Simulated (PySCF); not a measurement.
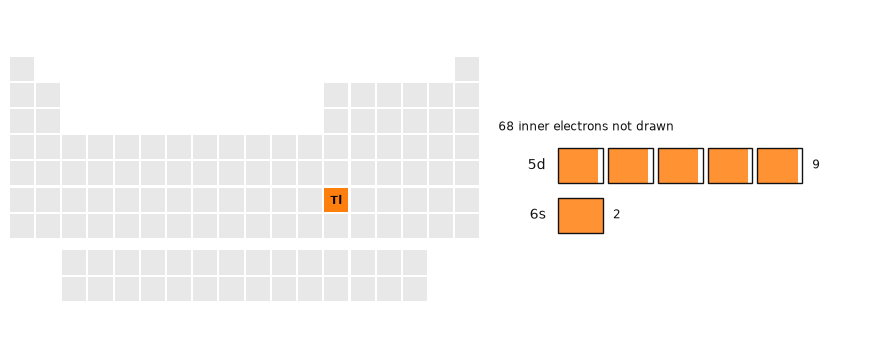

Left, the place of thallium in the periodic table; right, the outer shells of the nominal configuration: a box for each of the 2l + 1 orbitals, shaded by the share of the shell that is filled, with the electron count at the right.

Atomic calculation for Tl²⁺

- system: Tl²⁺, configuration 1s2 2s2 2p6 3s2 3p6 3d10 4s2 4p6 4d10 4f14 5s2 5p6 5d9 6s2, multiplicity 2.
- method: unrestricted HF, aug-cc-pwCVTZ-DK3, spin-free X2C-1e, Gaussian nucleus (PySCF)

**The input**
```python
from pyscf import gto, scf, dft, mp, cc
import basis_set_exchange as bse
mol = gto.M(atom="Tl 0 0 0", charge=2, spin=1, symmetry="D2h",
            basis=gto.basis.parse(bse.get_basis("aug-cc-pwCVTZ-DK3", elements=["Tl"], fmt="nwchem")),
            nucmod="G")
mf = scf.UHF(mol).sfx2c1e()
mf.irrep_nelec = {'Ag': (12, 11), 'B1g': (3, 3), 'B2g': (3, 3), 'B3g': (3, 3), 'Au': (1, 1), 'B1u': (6, 6), 'B2u': (6, 6), 'B3u': (6, 6)}
mf.kernel()
```

The script is an equivalent of what the driver set up; the driver started from orbitals of its own, so the log can be shorter than this script's would be, and it computed the properties (radii, ⟨L²⟩, response) afterwards. It held the occupations shell by shell, which the script's counts by irreducible representation don't always enforce.

Hardware: 1 CPU thread, shared host.

**Output (extracts)**
```
damping factor = 0
level_shift factor = 0
DIIS = <class 'pyscf.scf.diis.CDIIS'>
diis_start_cycle = 1
diis_space = 10
diis_damp = 0
SCF conv_tol = 1e-09
SCF conv_tol_grad = None
number electrons alpha = 40  beta = 39
cycle= 1 E= -20240.5439700517  delta_E= -0.00533  |g|= 0.0244  |ddm|= 0.0956
cycle= 2 E= -20240.5440929057  delta_E= -0.000123  |g|= 0.00441  |ddm|= 0.0186
cycle= 3 E= -20240.5440976251  delta_E= -4.72e-06  |g|= 0.000672  |ddm|= 0.00628
cycle= 4 E= -20240.5440976806  delta_E= -5.55e-08  |g|= 0.000261  |ddm|= 0.000784
cycle= 5 E= -20240.5440976896  delta_E= -8.97e-09  |g|= 2.69e-05  |ddm|= 0.000353
cycle= 6 E= -20240.54409769  delta_E= -3.78e-10  |g|= 3.72e-06  |ddm|= 0.000102
converged SCF energy = -20240.54409769  <S^2> = 0.7518749  2S+1 = 2.001874
```

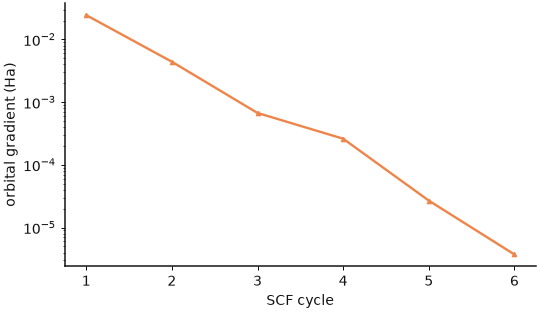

Convergence: orbital gradient against the SCF cycle. The residual falls at every step. It goes from 0.024 to 3.7×10⁻⁶ in 6 steps.

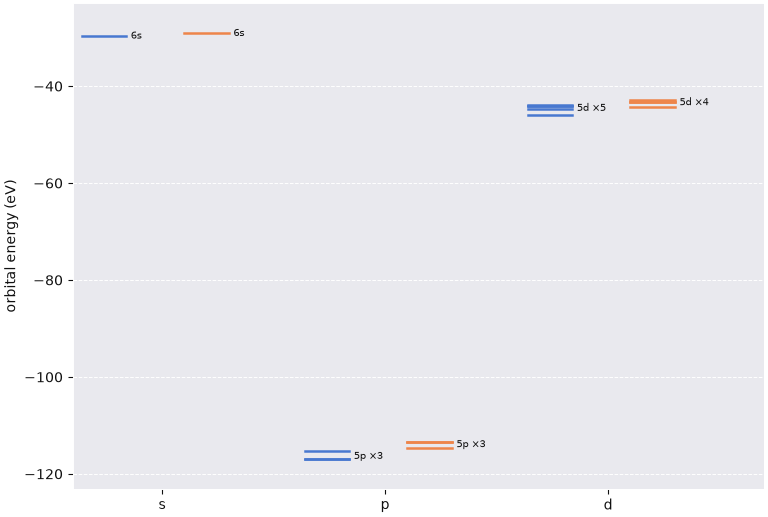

Orbital energies of the mean field, from the top down to −116.9 eV, by angular momentum, α spin at the left of each column and β at the right; ×n counts the orbitals under one label. The highest filled orbital is 6s β at −29.1 eV, the lowest empty one d β at −25.8 eV.

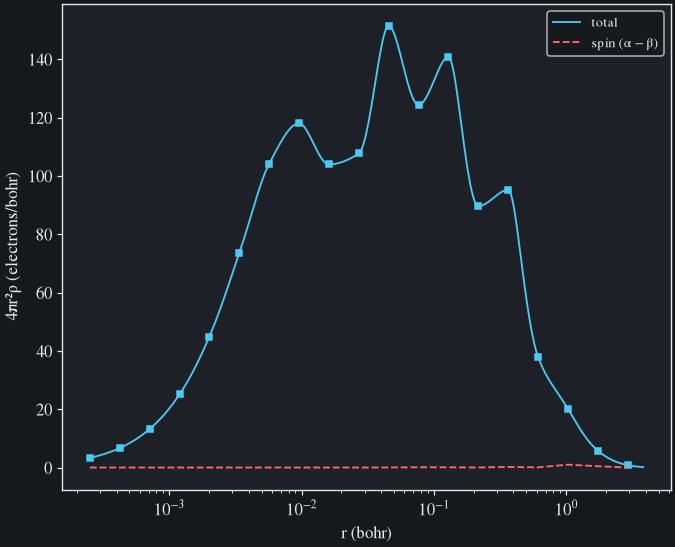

Spherically averaged radial density 4πr²ρ of the mean field and its spin part; markers are the stored points, which are sparse, and the line is a monotone interpolation between them. The largest stored value is 151 electrons/bohr at r = 0.046 bohr. Root-mean-square radii of the shells: 4d 0.471, 4f 0.509, 5s 0.938, 5p 1.07, 5d 1.42, 6s 2.43 bohr.

**Key numbers**

- outcome: converged
- total energy: −20240.5441 hartree
- ⟨S²⟩: 0.752
- ⟨L²⟩: 6.02
- SCF iterations: 6
- CPU time: 11 s (integrals apart)

**Remarks**

Radii and densities are those of the two-component orbitals, without the picture-change correction, so the innermost s shells come out slightly too small (about 1 % for 1s near Z = 40, more for heavier atoms). This is not the ground configuration of the species.
